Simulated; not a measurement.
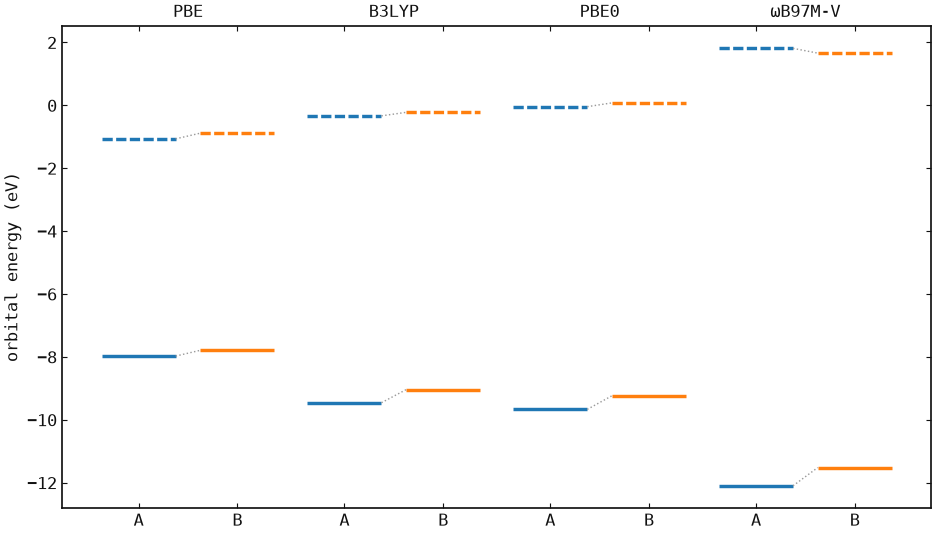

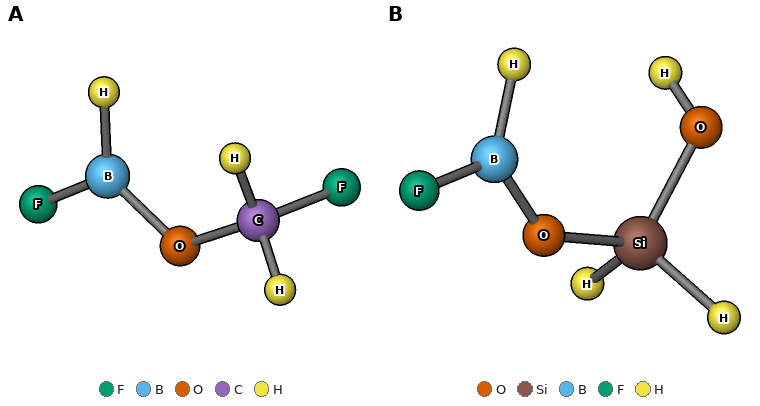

One change: A, CH₃BF₂O (SMILES FBOCF), becomes B, BSiH₄O₂F (SMILES O[SiH2]OBF). CH₂F (bound through C) on O is replaced by SiH₃O (bound through Si). HOMO (solid) and LUMO (dashed) computed in def2-TZVPP at PBE0-D4/def2-TZVP geometries, both minima by their frequencies, gas phase. Empty levels above zero depend strongly on the basis.

Question: What does the change do to HOMO and LUMO?

Answer: PBE: the HOMO rises by 0.18 eV, the LUMO rises by 0.18 eV, and the separation goes from 6.91 to 6.91 eV. B3LYP: the HOMO rises by 0.42 eV, the LUMO rises by 0.11 eV, and the separation goes from 9.12 to 8.82 eV. PBE0: the HOMO rises by 0.43 eV, the LUMO rises by 0.12 eV, and the separation goes from 9.63 to 9.32 eV. ωB97M-V: the HOMO rises by 0.58 eV, the LUMO falls by 0.15 eV, and the separation goes from 13.91 to 13.18 eV.

Question: Do the functionals agree on the effect?

Answer: Not on every direction; the HOMO shift lies between 0.18 and 0.58 eV and the LUMO shift between −0.15 and 0.18 eV, while the separations themselves differ by up to 7.0 eV between functionals.

Known limits of this run: one conformer of each flexible molecule.
